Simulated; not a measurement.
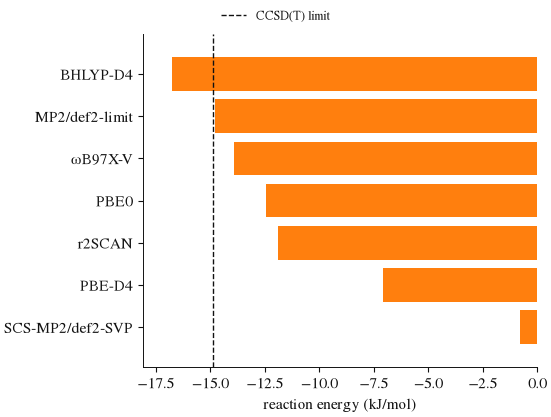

Electronic reaction energy of SnSiH₆ ([SiH3][SnH3]) + BGeNH₄O ([NH2][GeH]1[BH][O]1) → SnSiNH₇ (N[SiH2][SnH3]) + BGeH₃O ([BH]1[O][GeH2]1) (SMILES in brackets) at several levels (functionals in def2-TZVPP unless a basis is named), isolated molecules at PBE0-D4 triple-zeta geometries, minima by their frequencies, no zero-point or thermal terms. The line is frozen-core CCSD(T) at the basis limit (MP2 extrapolated from triple and quadruple zeta, plus CCSD(T) less MP2 in a smaller set). No dispersion term is added to PBE0 and r2SCAN. The distance of SCS-MP2/def2-SVP to the limit includes basis error. Core potentials past Kr.

Which level comes closest to the line (CCSD(T) limit), and which misses most?

Answer. Closest MP2/def2-limit (−14.8 kJ/mol), against −14.9 kJ/mol; farthest SCS-MP2/def2-SVP (−0.8 kJ/mol).

Give the values.

Answer.
| level | kJ/mol | less CCSD(T) limit |
| --- | --- | --- |
| BHLYP-D4 | −16.8 | −1.9 |
| MP2/def2-limit | −14.8 | 0.1 |
| ωB97X-V | −13.9 | 0.9 |
| PBE0 | −12.4 | 2.4 |
| r2SCAN | −11.9 | 3.0 |
| PBE-D4 | −7.1 | 7.8 |
| SCS-MP2/def2-SVP | −0.8 | 14.1 |
| CCSD(T) limit | −14.9 | 0.0 |

Caveats: no scalar relativity up to krypton; outer-core shells are correlated without core-valence functions, which makes the correlated values less sure; spin-orbit coupling is left out, and with Sn it can shift these values.
